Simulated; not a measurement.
## Single-point calculation, with input and output: Be

- system: Be (P6/mmm, 1 atom in the cell)
- method: DFT, PBE, plane waves, PAW

The structure was made by a generator, so it may or may not be a known phase.

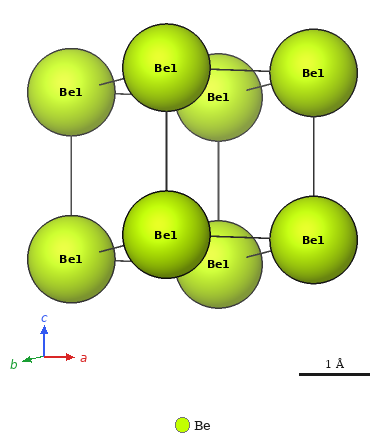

Figure 1. The structure as given in the input (spheres-only view of the cell of the calculation, seen at an oblique angle; atoms are numbered from 1 in the order of the input). An atom can appear more than once, as a periodic image.

Input:
```yaml
crystal:
  lattice:
    - [2.1439231678, 0.0, 0.0]
    - [-1.0719615839, 1.856691927, 0.0]
    - [0.0, 0.0, 2.4553488613]
  atoms:
    - { symbol: be, position: [0.0, 0.0, 0.0] }
basis:
  ecutwfc: 420
kpoints:
  mp_grid: { grid: [30, 30, 22] }
hamiltonian:
  xc: pbe
scf:
  occupations: { method: gaussian, width: 0.1 }
  max_iter: 100
output:
  forces: true
  eigenvalues: true
  stress: true
```

Run on 1 thread of Intel Xeon (Granite Rapids), 192 GiB of memory available, shared host.

Launched with:
```bash
dft run input.yaml --threads 1 --pin off --max-ram 2560MiB --backend cpu --events-out ev --progress --plain --runs-dir out
```

Log:
```
Error: YAML parse error: error: line 7 column 17: `be` is not an element symbol (H … Og, case-exact)
 --> <input>:7:17
  |
5 |     - [0.0, 0.0, 2.4553488613]
6 |   atoms:
7 |     - { symbol: be, position: [0.0, 0.0, 0.0] }
  |                 ^ `be` is not an element symbol (H … Og, case-exact)
8 | basis:
9 |   ecutwfc: 420
  |
```

Outcome:

| quantity | value |
| --- | --- |
| outcome | refused by the program |
| space group (tolerance 0.01 Å) | P6/mmm (191) |

Diagnosis:

A setting was made wrong on purpose: an unknown element (`crystal.atoms[0].symbol`). The program refused the input: “YAML parse error: error: line 7 column 17: `be` is not an element symbol (H … Og, case-exact) --> <input>:7:17 | 5 | - [0.0, 0.0, 2.4553488613] 6 | atoms: 7 | - { symbol: be, position: [0.0, 0.0, 0.0] } | ^ `be` is not an element symbol (H … Og, case-exact) 8 | basis: 9 | ecutwfc: 420 |”

Cost: the run behind this lasted 0.02 s of wall time on one thread of Intel Xeon 6975P-C (Granite Rapids). The machine was shared, and the program was a development build.
